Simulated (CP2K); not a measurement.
# B3LYP/6-31G(d) (spherical functions) run of C6H6O (SMILES C=Cc1ccco1)

Aim: the energy change on altering one bond length of C6H6O at B3LYP/6-31G* (spherical functions), from 2 runs. 

Program for the calculation: CP2K 2026.2.

1 further run of the same task is left out (set aside as unsound or not needed).

## 1. The system as given

C6H6O has 13 atoms, charge 0, and is taken as a singlet. As SMILES, `C=Cc1ccco1`. Geometry: relaxed at PBE0-D4/def2-TZVP. This is one conformer, not always the lowest.

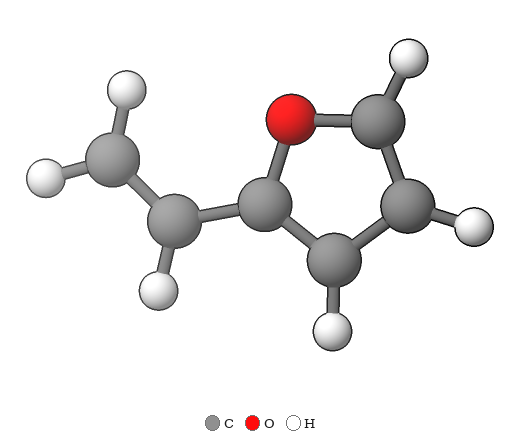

The structure, seen from a chosen angle (carbon grey, oxygen red, hydrogen white).

## 2. The energy at B3LYP/6-31G(d) (spherical functions)

mol.inp

```
&global
   project mol
   run_type ENERGY
   print_level MEDIUM
&end global
&force_eval
   method Quickstep
   &dft
      basis_set_file_name ./6_31gs.basis
      potential_file_name POTENTIAL
      &qs
         method GAPW
         eps_default 1.0E-10
      &end qs
      &mgrid
         cutoff 280
         rel_cutoff 50
         ngrids 4
      &end mgrid
      &poisson
         periodic NONE
         poisson_solver MULTIPOLE
      &end poisson
      &scf
         scf_guess ATOMIC
         eps_scf 1.0E-07
         max_scf 100
         added_mos 5
         &diagonalization
            algorithm STANDARD
         &end diagonalization
         &mixing
            method DIRECT_P_MIXING
            alpha 0.4
         &end mixing
      &end scf
      &xc
         &xc_functional
            &hyb_gga_xc_b3lyp
            &end hyb_gga_xc_b3lyp
         &end xc_functional
         &hf
            fraction 0.2
            &screening
               eps_schwarz 1.0E-10
            &end screening
            &memory
               max_memory 1050
            &end memory
         &end hf
      &end xc
      &print
         &moments
            periodic F
            reference COM
            max_moment 1
         &end moments
         &mo ON
            energies T
            occupation_numbers T
            ndigits 6
            &each
               qs_scf 0
            &end each
            add_last NUMERIC
         &end mo
         &lowdin ON
         &end lowdin
         &hirshfeld OFF
         &end hirshfeld
      &end print
   &end dft
   &subsys
      &cell
         abc 11.8 10.7 11.7
         periodic NONE
      &end cell
      &coord
         C      1.598400     0.733400     1.772100
         C      1.254100    -0.233100     0.921900
         C      0.143000    -0.191300     0.011000
         C     -0.316800    -1.095400    -0.901000
         C     -1.454700    -0.508100    -1.518200
         C     -1.603500     0.706800    -0.938200
         O     -0.645400     0.913600    -0.011500
         H      1.036900     1.657700     1.835900
         H      2.453300     0.619900     2.426000
         H      1.834100    -1.149900     0.878500
         H      0.113200    -2.064000    -1.101100
         H     -2.078900    -0.930600    -2.289000
         H     -2.313300     1.506300    -1.071600
      &end coord
      &topology
         &center_coordinates
         &end center_coordinates
      &end topology
      &kind C
         basis_set 6-31Gs
         potential ALL
         lebedev_grid 194
         radial_grid 100
      &end kind
      &kind O
         basis_set 6-31Gs
         potential ALL
         lebedev_grid 194
         radial_grid 100
      &end kind
      &kind H
         basis_set 6-31Gs
         potential ALL
         lebedev_grid 194
         radial_grid 100
      &end kind
   &end subsys
&end force_eval
```

Started as:

```sh
$ OMP_NUM_THREADS=1 cp2k.psmp mol.inp > mol.out
```

Standard output:

```text
CP2K| version string:                                       CP2K version 2026.2
[...]
 GLOBAL| Method name                                                        CP2K
[...]
 GLOBAL| Run type                                                         ENERGY
[...]
 DFT| Spin restricted Kohn-Sham (RKS) calculation                            RKS
 DFT| Multiplicity                                                             1
[...]
 DFT| Charge                                                                   0
[...]
 FUNCTIONAL| HYB_GGA_XC_B3LYP:
[...]
 QS| Method:                                                                GAPW
[...]
 QS| Density cutoff [a.u.]:                                                140.0
[...]
 QS| Relative density cutoff [a.u.]:                                        25.0
[...]
                             - Atoms:                                         13
[...]
                             - Spherical basis functions:                    110
[...]
 Number of electrons:                                                         50
[...]
     1 P_Mix/Diag. 0.40E+00    8.3     0.55091699      -309.1984421831 -3.09E+02
[...]
    17 DIIS/Diag.  0.42E-07    2.5     0.00000001      -307.4196578315 -1.71E-13
  *** SCF run converged in    17 steps ***
[...]
  Overlap energy of the core charge distribution:               0.00001810750798
  Self energy of the core charge distribution:               -256.04944369539214
  Core Hamiltonian energy:                                    -47.08585651881978
  Hartree energy:                                              95.13837810875428
  Exchange-correlation energy:                                -13.99397170234990
  Hartree-Fock Exchange energy:                                -8.29968160355820
[...]
                     Mulliken Population Analysis
 #  Atom  Element  Kind  Atomic population                           Net charge
       1     C        1          6.350828                             -0.350828
       2     C        1          6.112570                             -0.112570
       3     C        1          5.676499                              0.323501
       4     C        1          6.206886                             -0.206886
       5     C        1          6.176014                             -0.176014
       6     C        1          5.920911                              0.079089
       7     O        2          8.418002                             -0.418002
       8     H        3          0.846450                              0.153550
       9     H        3          0.858523                              0.141477
      10     H        3          0.864108                              0.135892
      11     H        3          0.861444                              0.138556
      12     H        3          0.860175                              0.139825
[...]
  Dipole moment [Debye]
    X= -0.2787653E+00 Y= -0.4962078E+00 Z= -0.5195476E+00  Total=      0.7706244
 ENERGY| Total FORCE_EVAL ( QS ) energy [hartree]           -307.419657831485893
[...]
```

It took 57 s on 1 thread of Intel Xeon Platinum 8488C (Sapphire Rapids), shared host; peak memory 0.84 GiB.

## 3. The distorted shape, same level

molecule.xyz

```xyz
13

C      1.953290     0.333661     1.838798
C      1.608990    -0.632839     0.988598
C      0.497890    -0.591039     0.077698
C      0.038090    -1.495139    -0.834302
C     -1.099810    -0.907839    -1.451502
C     -1.248610     0.307061    -0.871502
O     -0.290510     0.513861     0.055198
H      1.391790     1.257961     1.902598
H      2.808190     0.220161     2.492698
H      2.188990    -1.549639     0.945198
H      0.468090    -2.463739    -1.034402
H     -1.724010    -1.330339    -2.222302
H     -2.313300     1.506300    -1.071600
```

run.inp

```
&GLOBAL
 PROJECT_NAME run
 RUN_TYPE ENERGY
 PRINT_LEVEL MEDIUM
&END GLOBAL

&FORCE_EVAL
 METHOD Quickstep
 &DFT
  BASIS_SET_FILE_NAME ./6_31gs.basis
  POTENTIAL_FILE_NAME POTENTIAL
  &QS
   METHOD GAPW
   EPS_DEFAULT 1.0E-10
  &END QS
  &MGRID
   CUTOFF 280
   REL_CUTOFF 50
   NGRIDS 4
  &END MGRID
  ! isolated system
  &POISSON
   PERIODIC NONE
   POISSON_SOLVER MULTIPOLE
  &END POISSON
  &SCF
   SCF_GUESS ATOMIC
   EPS_SCF 1.0E-07
   MAX_SCF 80
   ADDED_MOS 5
   &DIAGONALIZATION
    ALGORITHM STANDARD
   &END DIAGONALIZATION
   &MIXING
    METHOD DIRECT_P_MIXING
    ALPHA 0.4
   &END MIXING
  &END SCF
  ! functional
  &XC
   &XC_FUNCTIONAL
    &HYB_GGA_XC_B3LYP
    &END HYB_GGA_XC_B3LYP
   &END XC_FUNCTIONAL
   &HF
    FRACTION 0.2
    &SCREENING
     EPS_SCHWARZ 1.0E-10
    &END SCREENING
    &MEMORY
     MAX_MEMORY 1050
    &END MEMORY
   &END HF
  &END XC
  ! extra output
  &PRINT
   &MOMENTS
    PERIODIC F
    REFERENCE COM
    MAX_MOMENT 1
   &END MOMENTS
   &MO ON
    ENERGIES T
    OCCUPATION_NUMBERS T
    NDIGITS 6
    &EACH
     QS_SCF 0
    &END EACH
    ADD_LAST NUMERIC
   &END MO
   &LOWDIN ON
   &END LOWDIN
   &HIRSHFELD OFF
   &END HIRSHFELD
  &END PRINT
 &END DFT
 ! atoms, cell and kinds
 &SUBSYS
  ! box in angstrom
  &CELL
   ABC 12.1 11 11.7
   PERIODIC NONE
  &END CELL
  &TOPOLOGY
   COORD_FILE_NAME molecule.xyz
   COORD_FILE_FORMAT XYZ
   &CENTER_COORDINATES
   &END CENTER_COORDINATES
  &END TOPOLOGY
  &KIND C
   BASIS_SET 6-31Gs
   POTENTIAL ALL
   LEBEDEV_GRID 194
   RADIAL_GRID 100
  &END KIND
  &KIND O
   BASIS_SET 6-31Gs
   POTENTIAL ALL
   LEBEDEV_GRID 194
   RADIAL_GRID 100
  &END KIND
  &KIND H
   BASIS_SET 6-31Gs
   POTENTIAL ALL
   LEBEDEV_GRID 194
   RADIAL_GRID 100
  &END KIND
 &END SUBSYS
&END FORCE_EVAL
```

Started as:

```sh
$ OMP_NUM_THREADS=1 cp2k.psmp -i run.inp -o run.out
```

Standard output, cut to the lines that bear on the results:

```text
CP2K| version string:                                       CP2K version 2026.2
[...]
 GLOBAL| Method name                                                        CP2K
[...]
 GLOBAL| Run type                                                         ENERGY
[...]
 DFT| Spin restricted Kohn-Sham (RKS) calculation                            RKS
 DFT| Multiplicity                                                             1
[...]
 DFT| Charge                                                                   0
[...]
 FUNCTIONAL| HYB_GGA_XC_B3LYP:
[...]
 QS| Method:                                                                GAPW
[...]
 QS| Density cutoff [a.u.]:                                                140.0
[...]
 QS| Relative density cutoff [a.u.]:                                        25.0
[...]
                             - Atoms:                                         13
[...]
                             - Spherical basis functions:                    110
[...]
 Number of electrons:                                                         50
[...]
     1 P_Mix/Diag. 0.40E+00    7.4     0.53946813      -309.0284114217 -3.09E+02
[...]
    17 DIIS/Diag.  0.15E-06    3.5     0.00000007      -307.3383983726 -3.41E-13
  *** SCF run converged in    17 steps ***
[...]
  Overlap energy of the core charge distribution:               0.00001689425688
  Self energy of the core charge distribution:               -256.04944369539214
  Core Hamiltonian energy:                                    -47.41217353828635
  Hartree energy:                                              95.43978672415342
  Exchange-correlation energy:                                -13.88881307743955
  Hartree-Fock Exchange energy:                                -8.26737152033650
[...]
                     Mulliken Population Analysis
 #  Atom  Element  Kind  Atomic population                           Net charge
       1     C        1          6.350236                             -0.350236
       2     C        1          6.108661                             -0.108661
       3     C        1          5.680883                              0.319117
       4     C        1          6.202453                             -0.202453
[...]
  Dipole moment [Debye]
    X= -0.2439355E-01 Y= -0.7086723E+00 Z= -0.4293114E+00  Total=      0.8289269
 ENERGY| Total FORCE_EVAL ( QS ) energy [hartree]           -307.338398372581992
[...]
```

Run time: 61 s. Hardware: 1 thread of Intel Xeon Platinum 8488C (Sapphire Rapids), shared host; peak memory 0.92 GiB.

## 4. Results

Level: B3LYP/6-31G* (spherical functions).

```
                                                          quantity          value
                                         first shape: total energy  -307.41966 Eh
                                        first shape: dipole moment         0.77 D
                                          first shape: HOMO energy       -5.60 eV
                                          first shape: LUMO energy       -0.58 eV
                                        first shape: HOMO–LUMO gap        5.02 eV
                                     distorted shape: total energy  -307.33840 Eh
                                    distorted shape: dipole moment         0.83 D
                                      distorted shape: HOMO energy       -5.68 eV
                                      distorted shape: LUMO energy       -0.64 eV
                                    distorted shape: HOMO–LUMO gap        5.04 eV
energy change with the C6–H13 bond stretched from 1.077 to 1.616 Å       2.211 eV
```

With the C6–H13 bond stretched from 1.077 to 1.616 Å the energy rises by 2.21 eV (51 kcal/mol). The first shape isn't relaxed at this level, so the change isn't measured from a minimum.
